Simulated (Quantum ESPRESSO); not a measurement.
# Electron bands of CdCl₂

A single layer of CdCl₂ with a hexagonal cell, 2.9 Å from its lowest to its highest nuclei, with a = 3.905 Å in the plane. The plot shows bands computed with PBE in Quantum ESPRESSO (a plane-wave cutoff of 1279 eV). Dots are the computed points. Zero is the top of the valence band.

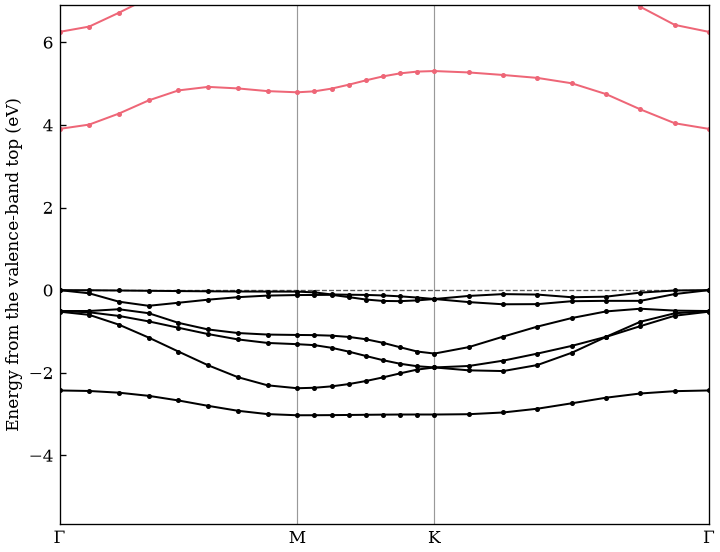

## Read from the plot

1. Where on the path is the highest filled state?
2. Where does the lowest empty state lie?
3. Is the gap on this path direct, and how large is it?

## Answers

1. At Γ.
2. At Γ.
3. Direct, 3.90 eV.

PBE as a rule gives too small a gap, so the measured one is probably larger. Spin–orbit coupling isn't included.

Measured cost of this study's runs, whether or not they are used above (Quantum ESPRESSO's pw.x, PBE, CdCl2, 3 atoms, cutoff 94 Ry), all on 8 MPI ranks of Arm Neoverse V2, shared host:

| run | k-mesh | wall time |
| --- | --- | --- |
| SCF | 9×9×1 | 29 s |
| bands at fixed density | – | 15 s |

Each time is that of one step. Some steps read the files of earlier runs, which need not all be listed here.

[This study's Quantum ESPRESSO runs used version 7.5.]
